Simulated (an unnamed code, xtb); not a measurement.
# Ligand exchange: C3H8AlF + H2O → C3H9AlO + HF

Species: C3H8AlF `C[CH2][Al]([CH3])[F]`, singlet; H2O (water) `O`, singlet; C3H9AlO `C[CH2][Al]([CH3])[OH]`, singlet; HF (hydrogen fluoride), singlet. The partners trade F for OH: Al–F and H–OH bonds give way to Al–OH and H–F.

Shapes, held fixed at every level: PBE0-D4/def2-TZVP. Flexible molecules stand in one conformer, not always the lowest. Programs: unnamed code, xtb 6.7.1. Electronic energies: no zero-point or thermal term.

```tsv
level	kind	ΔE (kJ/mol)	less CCSD(T)/CBS estimate	core time (sum over the molecules)
GFN1-xTB	semi-empirical	+65.0	+11.4	–
HF/def2-SVP	Hartree–Fock	+63.1	+9.5	–
PBE-D4/def2-TZVPP	GGA	+52.7	-0.9	20 s
B3LYP-D4/def2-TZVPP	global hybrid	+54.7	+1.1	41 s
PBE0-D4/def2-TZVPP	global hybrid	+52.7	-0.9	26 s
r2SCAN0-D4/def2-TZVPP	global hybrid	+54.0	+0.4	40 s
wB97M-V/def2-TZVPP	range-separated hybrid	+54.3	+0.7	90 s
MP2/def2-SVP	perturbation theory	+56.8	+3.2	–
CCSD(T)/CBS estimate	coupled cluster or CI	+53.6	0.0	28 min
```

The highest level, CCSD(T)/CBS estimate, gives ΔE = +53.6 kJ/mol; the levels span +52.7 to +65.0. The column of differences is taken from that level and isn't an error. No measured value is set beside it here. The CBS estimate extrapolates MP2 from def2-TZVPP and def2-QZVPP and adds CCSD(T) − MP2 in the triple-zeta set, cores frozen. Core time is wall time times threads, on shared x86 and Arm servers, and rough.

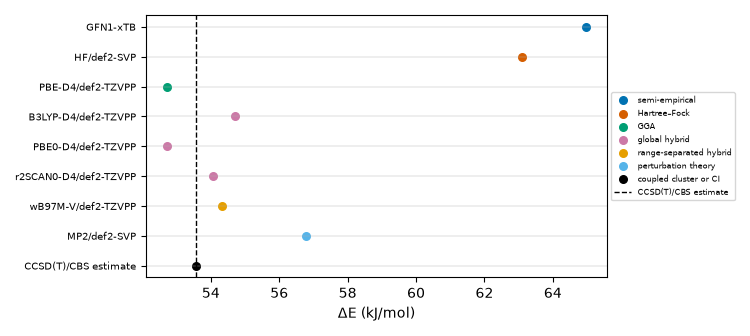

The values of the table, level by level.

Timing, on various Intel Xeon processors (where recorded): wB97M-V/def2-TZVPP single point in the unnamed code (4 runs, 2 to 14 atoms), 0.55 to 13 s each on 2 to 4 threads. Some hosts were shared with other jobs. The unnamed code was a development build.
